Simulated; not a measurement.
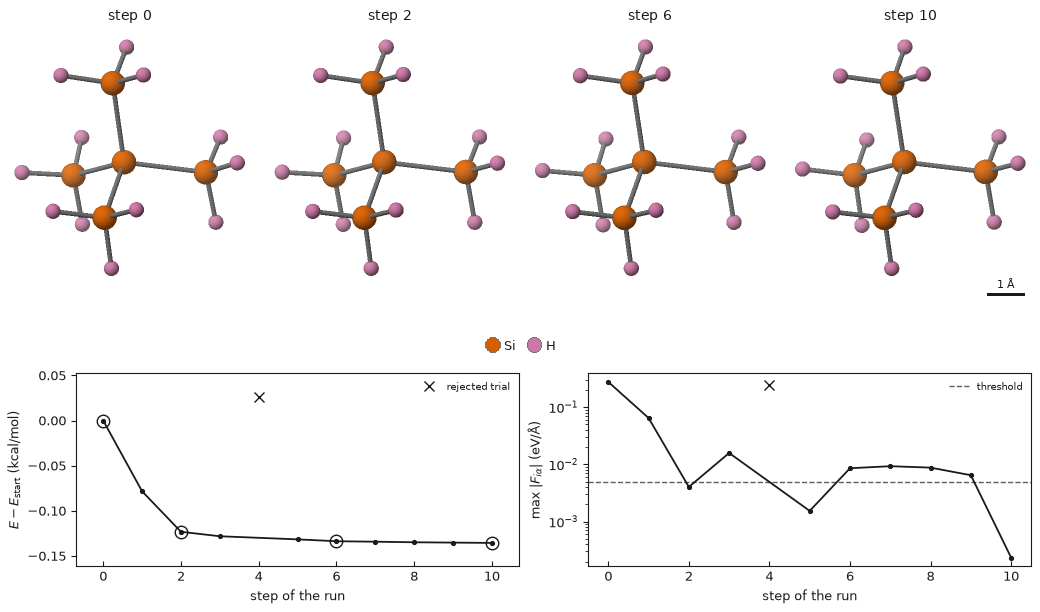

Frames of a relaxation of Si$_{5}$H$_{12}$, marked on the history of the run. A ball-and-stick model, seen at a tilt.

It is one of the separated products of a reaction.

The calculation used RKS PBE0-D4/def2-TZVP. (force threshold 0.005 eV/Å; at most 200 steps)

Question: What happens along the run?

Answer: The largest move after the best rigid fit is that of an H atom, 0.16 Å. Largest moves by element: H 0.16 Å, Si 0.04 Å. Near-neighbour distances that change, for instance: H–Si 1.495 → 1.488 Å. Among the angles between lasting bonds that change: Si–Si–Si 111.9° → 109.5°. Over 9 accepted moves (10 points after the start) the energy falls by 0.14 kcal/mol. The largest force component goes from 0.28 to 0.00023 eV/Å. The line search rejected the trial step at point 4 of the run, counted from 0. The forces were under the threshold at step 2 (counted from 0), but the run went on from there. From step 0 to 2: an H atom moves most (0.06 Å), energy −0.12 kcal/mol. From step 2 to 6: an H atom moves most (0.07 Å), energy −0.01 kcal/mol. From step 6 to 10: H atoms move most (0.04 Å), energy 0.00 kcal/mol.

```json
{"step": "0", "E − E(0), kcal/mol": "0.00", "largest force component, eV/Å": "0.2770", "note": ""}
{"step": "1", "E − E(0), kcal/mol": "-0.08", "largest force component, eV/Å": "0.0648", "note": ""}
{"step": "2", "E − E(0), kcal/mol": "-0.12", "largest force component, eV/Å": "0.0040", "note": ""}
{"step": "3", "E − E(0), kcal/mol": "-0.13", "largest force component, eV/Å": "0.0158", "note": ""}
{"step": "4", "E − E(0), kcal/mol": "0.03", "largest force component, eV/Å": "0.2465", "note": "rejected"}
{"step": "5", "E − E(0), kcal/mol": "-0.13", "largest force component, eV/Å": "0.0015", "note": ""}
{"step": "6", "E − E(0), kcal/mol": "-0.13", "largest force component, eV/Å": "0.0086", "note": ""}
{"step": "7", "E − E(0), kcal/mol": "-0.13", "largest force component, eV/Å": "0.0093", "note": ""}
{"step": "8", "E − E(0), kcal/mol": "-0.13", "largest force component, eV/Å": "0.0088", "note": ""}
{"step": "9", "E − E(0), kcal/mol": "-0.14", "largest force component, eV/Å": "0.0065", "note": ""}
{"step": "10", "E − E(0), kcal/mol": "-0.14", "largest force component, eV/Å": "0.0002", "note": ""}
```

Timing: the PBE0-D4/def2-TZVP relaxation behind this (17 atoms in its input) took 13 s (wall time) on one NVIDIA H100 GPU, with 4 threads of AMD EPYC 7R13. Launch command: `dft run in.yaml --threads 4 --pin off --events-out ev --progress --plain --max-ram 66560MiB --backend cuda --devices 0, --max-vram 37GiB`. The host and GPU were shared, so the time is rough. The program was a development build.
